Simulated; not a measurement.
Run report: BH3ClF, molecular dynamics (part 1 of 4)

System: BH3ClF.
Method: RKS B3LYP/def2-SVP.

It belongs to a series of runs on one base structure; here: dynamics from the highest image of the converged band. Figures and captions count atoms from 1; the log counts them from 0 in places.

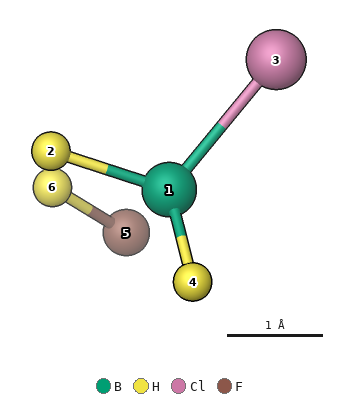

**Figure 1.** The structure as given in the input (ball-and-stick view, seen at a tilt; atoms are numbered from 1 in the order of the input).

## Input file
```yaml
crystal:
  periodic: [false, false, false]
  atoms:
    - { symbol: B, position_ang: [0.109269, 0.226864, 0.02257] }
    - { symbol: H, position_ang: [0.0933, -0.291049, 1.24186] }
    - { symbol: Cl, position_ang: [1.641264, -0.112201, -0.803083] }
    - { symbol: H, position_ang: [-0.935016, 0.045825, -0.533916] }
    - { symbol: F, position_ang: [0.111373, 1.702834, 0.713244] }
    - { symbol: H, position_ang: [0.100611, 0.771026, 1.384726] }
basis:
  gaussian: { orbitals: def2-SVP }
hamiltonian:
  xc: b3lyp
md:
  timestep: 0.5
  n_steps: 200
  ensemble: nve
  temperature: 100.0
  initial_velocities: maxwell_boltzmann
  seed: 4787
```

Run on 1 thread of Arm Neoverse V1, 24 GiB of memory available, shared host.

Launched with:
```bash
dft run input.yaml --threads 1 --pin off --max-ram 2048MiB --backend cpu --events-out ev --progress --plain --runs-dir out
```

## Log
```
Engine: dft, aarch64-unknown-linux-gnu
Functional definition: B3LYP
  parameter a0 = 0.2
  parameter ax = 0.72
  parameter ac = 0.81
  exchange = (1 - a0 - ax)*slater_x + ax*b88_x + a0*exact_x
  correlation = (1 - ac)*vwn_rpa_c + ac*lyp_c
641 factors; integrals over basis functions are off by at most 3.7e-4 eV
mean field evaluation 1: about -15957.4900 eV, gradient 2.2e1 eV
mean field evaluation 2: about -15957.0165 eV, gradient 3.0e1 eV
mean field evaluation 4: about -15958.4134 eV, gradient 1.0e0 eV
mean field evaluation 8: about -15958.4387 eV, gradient 1.5e-2 eV
mean field -15958.43872738 eV, -586.4618062128 hartree, gradient 1.1e-5 eV, S^2 0.000000; 0 other end points of the search recorded, 0 dependent functions left out
the calculation of the forces begins
reference -15958.43891158 eV, -586.4618129821 hartree; 17, 17 occupied and 44, 44 virtual orbitals, 641 factors
md step     0: t =     0.00 fs  T =   100.0 K  F+E_penalty+E_count = -15958.43872738 eV  E_kin = 0.051704 eV  conserved = -15958.38702338 eV  (24 SCF iters)
these checks for a lower state are left out or cut short: starts, cluster_reference, orbital_swaps, neighbouring_geometries, increment
641 factors; integrals over basis functions are off by at most 3.7e-4 eV
mean field evaluation 16: about -15958.4366 eV, gradient 4.3e-1 eV
mean field -15958.43712721 eV, -586.4617474079 hartree, gradient 2.5e-5 eV, S^2 0.000000; 0 other end points of the search recorded, 0 dependent functions left out
the calculation of the forces begins
reference -15958.43731114 eV, -586.4617541670 hartree; 17, 17 occupied and 44, 44 virtual orbitals, 641 factors
md step     1: t =     0.50 fs  T =    96.9 K  F+E_penalty+E_count = -15958.43712721 eV  E_kin = 0.050116 eV  conserved = -15958.38701105 eV  (23 SCF iters)
[... from here on the SCF iterations and repeated set-up lines of each step are left out, up to the last step ...]
md step     2: t =     1.00 fs  T =    88.3 K  F+E_penalty+E_count = -15958.43261756 eV  E_kin = 0.045666 eV  conserved = -15958.38695168 eV  (23 SCF iters)
md step     3: t =     1.50 fs  T =    76.0 K  F+E_penalty+E_count = -15958.42617290 eV  E_kin = 0.039316 eV  conserved = -15958.38685724 eV  (23 SCF iters)
md step     4: t =     2.00 fs  T =    62.9 K  F+E_penalty+E_count = -15958.41930056 eV  E_kin = 0.032547 eV  conserved = -15958.38675361 eV  (23 SCF iters)
md step     5: t =     2.50 fs  T =    52.1 K  F+E_penalty+E_count = -15958.41363405 eV  E_kin = 0.026961 eV  conserved = -15958.38667331 eV  (23 SCF iters)
md step     6: t =     3.00 fs  T =    46.0 K  F+E_penalty+E_count = -15958.41043138 eV  E_kin = 0.023788 eV  conserved = -15958.38664305 eV  (22 SCF iters)
md step     7: t =     3.50 fs  T =    45.4 K  F+E_penalty+E_count = -15958.41016718 eV  E_kin = 0.023495 eV  conserved = -15958.38667198 eV  (22 SCF iters)
md step     8: t =     4.00 fs  T =    49.6 K  F+E_penalty+E_count = -15958.41239296 eV  E_kin = 0.025645 eV  conserved = -15958.38674762 eV  (23 SCF iters)
md step     9: t =     4.50 fs  T =    56.3 K  F+E_penalty+E_count = -15958.41592592 eV  E_kin = 0.029084 eV  conserved = -15958.38684191 eV  (23 SCF iters)
md step    10: t =     5.00 fs  T =    62.6 K  F+E_penalty+E_count = -15958.41927744 eV  E_kin = 0.032354 eV  conserved = -15958.38692357 eV  (23 SCF iters)
md step    11: t =     5.50 fs  T =    66.1 K  F+E_penalty+E_count = -15958.42113655 eV  E_kin = 0.034167 eV  conserved = -15958.38696978 eV  (23 SCF iters)
md step    12: t =     6.00 fs  T =    65.3 K  F+E_penalty+E_count = -15958.42073118 eV  E_kin = 0.033759 eV  conserved = -15958.38697192 eV  (23 SCF iters)
md step    13: t =     6.50 fs  T =    60.0 K  F+E_penalty+E_count = -15958.41797427 eV  E_kin = 0.031039 eV  conserved = -15958.38693482 eV  (23 SCF iters)
md step    14: t =     7.00 fs  T =    51.3 K  F+E_penalty+E_count = -15958.41340120 eV  E_kin = 0.026529 eV  conserved = -15958.38687191 eV  (23 SCF iters)
md step    15: t =     7.50 fs  T =    40.9 K  F+E_penalty+E_count = -15958.40796812 eV  E_kin = 0.021169 eV  conserved = -15958.38679961 eV  (23 SCF iters)
md step    16: t =     8.00 fs  T =    31.1 K  F+E_penalty+E_count = -15958.40279559 eV  E_kin = 0.016062 eV  conserved = -15958.38673320 eV  (23 SCF iters)
md step    17: t =     8.50 fs  T =    23.7 K  F+E_penalty+E_count = -15958.39892476 eV  E_kin = 0.012240 eV  conserved = -15958.38668449 eV  (23 SCF iters)
md step    18: t =     9.00 fs  T =    20.2 K  F+E_penalty+E_count = -15958.39712469 eV  E_kin = 0.010464 eV  conserved = -15958.38666104 eV  (23 SCF iters)
md step    19: t =     9.50 fs  T =    21.5 K  F+E_penalty+E_count = -15958.39776689 eV  E_kin = 0.011101 eV  conserved = -15958.38666616 eV  (23 SCF iters)
md step    20: t =    10.00 fs  T =    27.2 K  F+E_penalty+E_count = -15958.40076966 eV  E_kin = 0.014071 eV  conserved = -15958.38669904 eV  (25 SCF iters)
md step    21: t =    10.50 fs  T =    36.5 K  F+E_penalty+E_count = -15958.40561163 eV  E_kin = 0.018857 eV  conserved = -15958.38675470 eV  (23 SCF iters)
md step    22: t =    11.00 fs  T =    47.6 K  F+E_penalty+E_count = -15958.41141411 eV  E_kin = 0.024590 eV  conserved = -15958.38682399 eV  (22 SCF iters)
md step    23: t =    11.50 fs  T =    58.4 K  F+E_penalty+E_count = -15958.41709205 eV  E_kin = 0.030198 eV  conserved = -15958.38689380 eV  (23 SCF iters)
md step    24: t =    12.00 fs  T =    67.0 K  F+E_penalty+E_count = -15958.42156615 eV  E_kin = 0.034618 eV  conserved = -15958.38694825 eV  (23 SCF iters)
md step    25: t =    12.50 fs  T =    71.6 K  F+E_penalty+E_count = -15958.42401342 eV  E_kin = 0.037042 eV  conserved = -15958.38697181 eV  (23 SCF iters)
md step    26: t =    13.00 fs  T =    71.9 K  F+E_penalty+E_count = -15958.42410722 eV  E_kin = 0.037153 eV  conserved = -15958.38695386 eV  (23 SCF iters)
md step    27: t =    13.50 fs  T =    68.2 K  F+E_penalty+E_count = -15958.42217382 eV  E_kin = 0.035280 eV  conserved = -15958.38689409 eV  (23 SCF iters)
md step    28: t =    14.00 fs  T =    62.6 K  F+E_penalty+E_count = -15958.41918490 eV  E_kin = 0.032379 eV  conserved = -15958.38680607 eV  (23 SCF iters)
md step    29: t =    14.50 fs  T =    57.7 K  F+E_penalty+E_count = -15958.41653729 eV  E_kin = 0.029822 eV  conserved = -15958.38671575 eV  (23 SCF iters)
md step    30: t =    15.00 fs  T =    56.1 K  F+E_penalty+E_count = -15958.41564807 eV  E_kin = 0.028995 eV  conserved = -15958.38665340 eV  (23 SCF iters)
md step    31: t =    15.50 fs  T =    59.7 K  F+E_penalty+E_count = -15958.41748999 eV  E_kin = 0.030848 eV  conserved = -15958.38664149 eV  (23 SCF iters)
md step    32: t =    16.00 fs  T =    68.8 K  F+E_penalty+E_count = -15958.42225051 eV  E_kin = 0.035566 eV  conserved = -15958.38668433 eV  (23 SCF iters)
md step    33: t =    16.50 fs  T =    82.2 K  F+E_penalty+E_count = -15958.42926756 eV  E_kin = 0.042502 eV  conserved = -15958.38676588 eV  (23 SCF iters)
md step    34: t =    17.00 fs  T =    97.5 K  F+E_penalty+E_count = -15958.43727455 eV  E_kin = 0.050418 eV  conserved = -15958.38685690 eV  (24 SCF iters)
md step    35: t =    17.50 fs  T =   112.0 K  F+E_penalty+E_count = -15958.44484805 eV  E_kin = 0.057921 eV  conserved = -15958.38692738 eV  (24 SCF iters)
md step    36: t =    18.00 fs  T =   123.6 K  F+E_penalty+E_count = -15958.45087299 eV  E_kin = 0.063916 eV  conserved = -15958.38695718 eV  (31 SCF iters)
md step    37: t =    18.50 fs  T =   131.4 K  F+E_penalty+E_count = -15958.45486195 eV  E_kin = 0.067921 eV  conserved = -15958.38694070 eV  (31 SCF iters)
md step    38: t =    19.00 fs  T =   135.7 K  F+E_penalty+E_count = -15958.45705325 eV  E_kin = 0.070168 eV  conserved = -15958.38688551 eV  (31 SCF iters)
md step    39: t =    19.50 fs  T =   138.3 K  F+E_penalty+E_count = -15958.45830507 eV  E_kin = 0.071498 eV  conserved = -15958.38680702 eV  (30 SCF iters)
md step    40: t =    20.00 fs  T =   141.5 K  F+E_penalty+E_count = -15958.45986042 eV  E_kin = 0.073137 eV  conserved = -15958.38672315 eV  (29 SCF iters)
md step    41: t =    20.50 fs  T =   147.8 K  F+E_penalty+E_count = -15958.46306628 eV  E_kin = 0.076416 eV  conserved = -15958.38665024 eV  (25 SCF iters)
md step    42: t =    21.00 fs  T =   159.6 K  F+E_penalty+E_count = -15958.46911263 eV  E_kin = 0.082512 eV  conserved = -15958.38660070 eV  (29 SCF iters)
md step    43: t =    21.50 fs  T =   178.4 K  F+E_penalty+E_count = -15958.47883034 eV  E_kin = 0.092248 eV  conserved = -15958.38658215 eV  (29 SCF iters)
md step    44: t =    22.00 fs  T =   205.0 K  F+E_penalty+E_count = -15958.49256491 eV  E_kin = 0.105968 eV  conserved = -15958.38659721 eV  (29 SCF iters)
md step    45: t =    22.50 fs  T =   238.8 K  F+E_penalty+E_count = -15958.51013110 eV  E_kin = 0.123488 eV  conserved = -15958.38664352 eV  (29 SCF iters)
md step    46: t =    23.00 fs  T =   278.8 K  F+E_penalty+E_count = -15958.53084869 eV  E_kin = 0.144135 eV  conserved = -15958.38671395 eV  (29 SCF iters)
md step    47: t =    23.50 fs  T =   322.7 K  F+E_penalty+E_count = -15958.55365697 eV  E_kin = 0.166860 eV  conserved = -15958.38679669 eV  (29 SCF iters)
md step    48: t =    24.00 fs  T =   368.3 K  F+E_penalty+E_count = -15958.57730187 eV  E_kin = 0.190425 eV  conserved = -15958.38687652 eV  (29 SCF iters)
md step    49: t =    24.50 fs  T =   413.2 K  F+E_penalty+E_count = -15958.60057689 eV  E_kin = 0.213640 eV  conserved = -15958.38693680 eV  (29 SCF iters)
md step    50: t =    25.00 fs  T =   455.7 K  F+E_penalty+E_count = -15958.62258188 eV  E_kin = 0.235619 eV  conserved = -15958.38696333 eV  (29 SCF iters)
md step    51: t =    25.50 fs  T =   495.1 K  F+E_penalty+E_count = -15958.64294017 eV  E_kin = 0.255991 eV  conserved = -15958.38694910 eV  (29 SCF iters)
md step    52: t =    26.00 fs  T =   531.9 K  F+E_penalty+E_count = -15958.66190215 eV  E_kin = 0.275004 eV  conserved = -15958.38689853 eV  (29 SCF iters)
md step    53: t =    26.50 fs  T =   567.5 K  F+E_penalty+E_count = -15958.68027224 eV  E_kin = 0.293444 eV  conserved = -15958.38682873 eV  (29 SCF iters)
md step    54: t =    27.00 fs  T =   604.2 K  F+E_penalty+E_count = -15958.69914394 eV  E_kin = 0.312378 eV  conserved = -15958.38676587 eV  (29 SCF iters)
md step    55: t =    27.50 fs  T =   643.6 K  F+E_penalty+E_count = -15958.71950271 eV  E_kin = 0.332767 eV  conserved = -15958.38673583 eV  (29 SCF iters)
md step    56: t =    28.00 fs  T =   686.8 K  F+E_penalty+E_count = -15958.74183405 eV  E_kin = 0.355080 eV  conserved = -15958.38675402 eV  (29 SCF iters)
md step    57: t =    28.50 fs  T =   733.2 K  F+E_penalty+E_count = -15958.76589320 eV  E_kin = 0.379075 eV  conserved = -15958.38681807 eV  (29 SCF iters)
md step    58: t =    29.00 fs  T =   781.0 K  F+E_penalty+E_count = -15958.79073704 eV  E_kin = 0.403827 eV  conserved = -15958.38690959 eV  (28 SCF iters)
md step    59: t =    29.50 fs  T =   827.8 K  F+E_penalty+E_count = -15958.81499863 eV  E_kin = 0.427996 eV  conserved = -15958.38700226 eV  (25 SCF iters)
md step    60: t =    30.00 fs  T =   870.7 K  F+E_penalty+E_count = -15958.83728186 eV  E_kin = 0.450209 eV  conserved = -15958.38707243 eV  (29 SCF iters)
md step    61: t =    30.50 fs  T =   907.9 K  F+E_penalty+E_count = -15958.85651885 eV  E_kin = 0.469412 eV  conserved = -15958.38710645 eV  (29 SCF iters)
md step    62: t =    31.00 fs  T =   938.2 K  F+E_penalty+E_count = -15958.87218084 eV  E_kin = 0.485079 eV  conserved = -15958.38710167 eV  (29 SCF iters)
md step    63: t =    31.50 fs  T =   961.7 K  F+E_penalty+E_count = -15958.88431928 eV  E_kin = 0.497255 eV  conserved = -15958.38706411 eV  (29 SCF iters)
md step    64: t =    32.00 fs  T =   979.6 K  F+E_penalty+E_count = -15958.89347469 eV  E_kin = 0.506470 eV  conserved = -15958.38700468 eV  (29 SCF iters)
md step    65: t =    32.50 fs  T =   993.3 K  F+E_penalty+E_count = -15958.90051206 eV  E_kin = 0.513576 eV  conserved = -15958.38693558 eV  (29 SCF iters)
md step    66: t =    33.00 fs  T =  1004.9 K  F+E_penalty+E_count = -15958.90643580 eV  E_kin = 0.519567 eV  conserved = -15958.38686849 eV  (29 SCF iters)
md step    67: t =    33.50 fs  T =  1016.2 K  F+E_penalty+E_count = -15958.91221012 eV  E_kin = 0.525396 eV  conserved = -15958.38681460 eV  (29 SCF iters)
md step    68: t =    34.00 fs  T =  1028.6 K  F+E_penalty+E_count = -15958.91858813 eV  E_kin = 0.531803 eV  conserved = -15958.38678467 eV  (29 SCF iters)
md step    69: t =    34.50 fs  T =  1042.8 K  F+E_penalty+E_count = -15958.92595662 eV  E_kin = 0.539170 eV  conserved = -15958.38678620 eV  (29 SCF iters)
md step    70: t =    35.00 fs  T =  1058.7 K  F+E_penalty+E_count = -15958.93423119 eV  E_kin = 0.547411 eV  conserved = -15958.38682059 eV  (29 SCF iters)
md step    71: t =    35.50 fs  T =  1075.3 K  F+E_penalty+E_count = -15958.94284555 eV  E_kin = 0.555964 eV  conserved = -15958.38688132 eV  (29 SCF iters)
md step    72: t =    36.00 fs  T =  1090.6 K  F+E_penalty+E_count = -15958.95086062 eV  E_kin = 0.563907 eV  conserved = -15958.38695412 eV  (29 SCF iters)
md step    73: t =    36.50 fs  T =  1102.7 K  F+E_penalty+E_count = -15958.95718427 eV  E_kin = 0.570164 eV  conserved = -15958.38702067 eV  (29 SCF iters)
md step    74: t =    37.00 fs  T =  1109.8 K  F+E_penalty+E_count = -15958.96085358 eV  E_kin = 0.573791 eV  conserved = -15958.38706218 eV  (29 SCF iters)
md step    75: t =    37.50 fs  T =  1110.6 K  F+E_penalty+E_count = -15958.96131465 eV  E_kin = 0.574250 eV  conserved = -15958.38706462 eV  (29 SCF iters)
md step    76: t =    38.00 fs  T =  1105.5 K  F+E_penalty+E_count = -15958.95862386 eV  E_kin = 0.571601 eV  conserved = -15958.38702301 eV  (28 SCF iters)
md step    77: t =    38.50 fs  T =  1095.8 K  F+E_penalty+E_count = -15958.95350611 eV  E_kin = 0.566562 eV  conserved = -15958.38694417 eV  (25 SCF iters)
md step    78: t =    39.00 fs  T =  1083.8 K  F+E_penalty+E_count = -15958.94723114 eV  E_kin = 0.560384 eV  conserved = -15958.38684691 eV  (28 SCF iters)
md step    79: t =    39.50 fs  T =  1072.6 K  F+E_penalty+E_count = -15958.94130949 eV  E_kin = 0.554551 eV  conserved = -15958.38675820 eV  (28 SCF iters)
md step    80: t =    40.00 fs  T =  1064.5 K  F+E_penalty+E_count = -15958.93707259 eV  E_kin = 0.550368 eV  conserved = -15958.38670485 eV  (28 SCF iters)
md step    81: t =    40.50 fs  T =  1061.0 K  F+E_penalty+E_count = -15958.93526883 eV  E_kin = 0.548567 eV  conserved = -15958.38670222 eV  (28 SCF iters)
md step    82: t =    41.00 fs  T =  1062.0 K  F+E_penalty+E_count = -15958.93583728 eV  E_kin = 0.549089 eV  conserved = -15958.38674795 eV  (28 SCF iters)
md step    83: t =    41.50 fs  T =  1065.9 K  F+E_penalty+E_count = -15958.93795800 eV  E_kin = 0.551135 eV  conserved = -15958.38682269 eV  (28 SCF iters)
md step    84: t =    42.00 fs  T =  1070.4 K  F+E_penalty+E_count = -15958.94035718 eV  E_kin = 0.553457 eV  conserved = -15958.38689973 eV  (28 SCF iters)
md step    85: t =    42.50 fs  T =  1073.0 K  F+E_penalty+E_count = -15958.94172690 eV  E_kin = 0.554771 eV  conserved = -15958.38695629 eV  (28 SCF iters)
md step    86: t =    43.00 fs  T =  1071.7 K  F+E_penalty+E_count = -15958.94108930 eV  E_kin = 0.554109 eV  conserved = -15958.38698027 eV  (28 SCF iters)
md step    87: t =    43.50 fs  T =  1065.7 K  F+E_penalty+E_count = -15958.93799876 eV  E_kin = 0.551028 eV  conserved = -15958.38697051 eV  (28 SCF iters)
md step    88: t =    44.00 fs  T =  1055.3 K  F+E_penalty+E_count = -15958.93257295 eV  E_kin = 0.545640 eV  conserved = -15958.38693290 eV  (28 SCF iters)
md step    89: t =    44.50 fs  T =  1041.6 K  F+E_penalty+E_count = -15958.92540692 eV  E_kin = 0.538531 eV  conserved = -15958.38687627 eV  (28 SCF iters)
md step    90: t =    45.00 fs  T =  1026.3 K  F+E_penalty+E_count = -15958.91742902 eV  E_kin = 0.530618 eV  conserved = -15958.38681081 eV  (28 SCF iters)
md step    91: t =    45.50 fs  T =  1011.5 K  F+E_penalty+E_count = -15958.90972798 eV  E_kin = 0.522980 eV  conserved = -15958.38674766 eV  (28 SCF iters)
md step    92: t =    46.00 fs  T =   999.3 K  F+E_penalty+E_count = -15958.90336153 eV  E_kin = 0.516663 eV  conserved = -15958.38669844 eV  (28 SCF iters)
md step    93: t =    46.50 fs  T =   991.2 K  F+E_penalty+E_count = -15958.89915872 eV  E_kin = 0.512485 eV  conserved = -15958.38667336 eV  (28 SCF iters)
md step    94: t =    47.00 fs  T =   988.1 K  F+E_penalty+E_count = -15958.89754542 eV  E_kin = 0.510866 eV  conserved = -15958.38667916 eV  (28 SCF iters)
md step    95: t =    47.50 fs  T =   989.7 K  F+E_penalty+E_count = -15958.89843297 eV  E_kin = 0.511716 eV  conserved = -15958.38671737 eV  (25 SCF iters)
md step    96: t =    48.00 fs  T =   994.9 K  F+E_penalty+E_count = -15958.90120450 eV  E_kin = 0.514424 eV  conserved = -15958.38678081 eV  (28 SCF iters)
md step    97: t =    48.50 fs  T =  1001.8 K  F+E_penalty+E_count = -15958.90482673 eV  E_kin = 0.517971 eV  conserved = -15958.38685596 eV  (28 SCF iters)
md step    98: t =    49.00 fs  T =  1007.9 K  F+E_penalty+E_count = -15958.90807322 eV  E_kin = 0.521149 eV  conserved = -15958.38692440 eV  (28 SCF iters)
md step    99: t =    49.50 fs  T =  1011.2 K  F+E_penalty+E_count = -15958.90982250 eV  E_kin = 0.522855 eV  conserved = -15958.38696739 eV  (28 SCF iters)
md step   100: t =    50.00 fs  T =  1010.3 K  F+E_penalty+E_count = -15958.90935849 eV  E_kin = 0.522387 eV  conserved = -15958.38697192 eV  (28 SCF iters)
md step   101: t =    50.50 fs  T =  1005.0 K  F+E_penalty+E_count = -15958.90658274 eV  E_kin = 0.519648 eV  conserved = -15958.38693450 eV  (28 SCF iters)
md step   102: t =    51.00 fs  T =   996.4 K  F+E_penalty+E_count = -15958.90206512 eV  E_kin = 0.515201 eV  conserved = -15958.38686453 eV  (28 SCF iters)
md step   103: t =    51.50 fs  T =   986.6 K  F+E_penalty+E_count = -15958.89689536 eV  E_kin = 0.510113 eV  conserved = -15958.38678198 eV  (28 SCF iters)
md step   104: t =    52.00 fs  T =   978.0 K  F+E_penalty+E_count = -15958.89236915 eV  E_kin = 0.505657 eV  conserved = -15958.38671166 eV  (28 SCF iters)
md step   105: t =    52.50 fs  T =   972.7 K  F+E_penalty+E_count = -15958.88960164 eV  E_kin = 0.502927 eV  conserved = -15958.38667512 eV  (28 SCF iters)
md step   106: t =    53.00 fs  T =   971.9 K  F+E_penalty+E_count = -15958.88919495 eV  E_kin = 0.502512 eV  conserved = -15958.38668252 eV  (28 SCF iters)
md step   107: t =    53.50 fs  T =   975.4 K  F+E_penalty+E_count = -15958.89107584 eV  E_kin = 0.504346 eV  conserved = -15958.38672966 eV  (28 SCF iters)
md step   108: t =    54.00 fs  T =   982.0 K  F+E_penalty+E_count = -15958.89455466 eV  E_kin = 0.507755 eV  conserved = -15958.38679989 eV  (28 SCF iters)
md step   109: t =    54.50 fs  T =   989.7 K  F+E_penalty+E_count = -15958.89857261 eV  E_kin = 0.511701 eV  conserved = -15958.38687130 eV  (28 SCF iters)
```

The B3LYP/def2-SVP dynamics run behind this (6 atoms in its input) took 5.1 min of wall time on one thread of Arm Neoverse V1. The machine was shared with other jobs. The program was a development build.
